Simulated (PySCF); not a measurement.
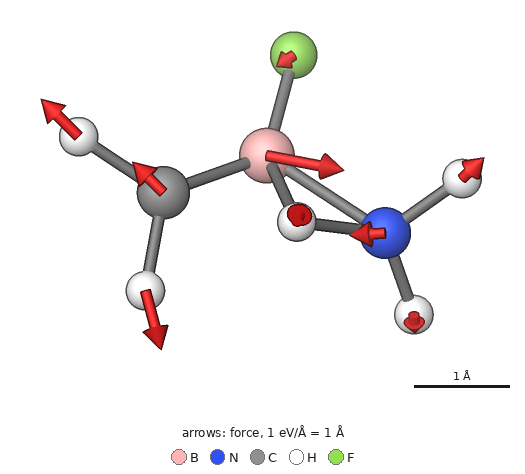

Starting geometry of CH5BFN (coarse preliminary run) with the computed forces as red arrows. Style: ball-and-stick. Shown at a tilt.

The reaction that was planned forms N2–H4 and breaks B1–N2, C3–H4 (atoms numbered from 1 in input order).

Method: RKS PBE0-D4/def2-SVP, partitioned rational-function steps on a Bofill-updated Hessian in PySCF 2.14.0. 

Question: Is this structure relaxed? If not, where do the atoms go?

Answer: It isn't relaxed: the largest force vector, on the B atom, is 0.88 eV/Å. The final displacements follow the starting forces only in part (cosine between the two patterns 0.39). The energy falls by 1.20 kcal/mol in 5 geometry steps. The largest moves after the best rigid fit, 0.071 Å, are those of H atoms. Largest moves by element: H 0.071 Å, F 0.062 Å, B 0.039 Å, C 0.037 Å, N 0.011 Å. Among the contacts that change: B–H 1.617 → 1.540 Å, B–N 1.586 → 1.561 Å, C–H 1.082 → 1.098 Å, B–C 1.459 → 1.465 Å. Bond angles that change, for instance: H–C–H 109.8° → 113.6°, C–B–F 136.0° → 133.0°, B–N–H 67.7° → 64.8°.

Timing: the PySCF run behind this (9 atoms in its input) took 39 s of wall time on 4 threads of virtual AMD Turin. The host was shared, so the time is rough.
